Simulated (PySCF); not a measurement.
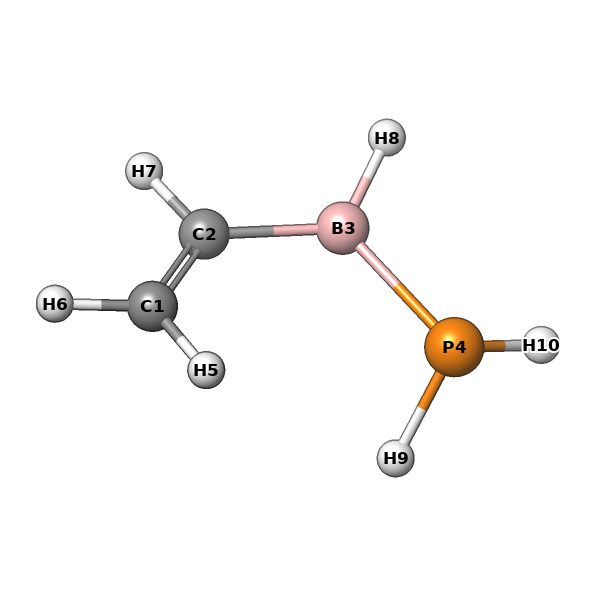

The geometry was computed by an optimisation with PBE0-D3(BJ)/def2-SVP. No frequency run is at hand to confirm it as a minimum.

How are the neighbours of atom 1 arranged?

C1 has 3 neighbours (C2 at 1.34, H5 at 1.10, H6 at 1.10 Å); the arrangement is trigonal planar.

Describe the coordination of atom 3.

B3 has 3 neighbours (C2 at 1.55, P4 at 1.89, H8 at 1.21 Å); the arrangement is trigonal planar.

How are the neighbours of atom 2 arranged?

C2 has 3 neighbours (C1 at 1.34, B3 at 1.55, H7 at 1.10 Å); the arrangement is trigonal planar.

How are the neighbours of atom 4 arranged?

P4 has 3 neighbours (B3 at 1.89, H9 at 1.42, H10 at 1.42 Å); the arrangement is trigonal pyramidal.

What is the dihedral angle C1–C2–B3–P4?

16° in size, that is syn (eclipsed).

Timing: the PBE0-D3(BJ)/def2-SVP geometry optimisation behind this (10 atoms in its input) took 16 s (wall time) on one thread (processor not recorded).
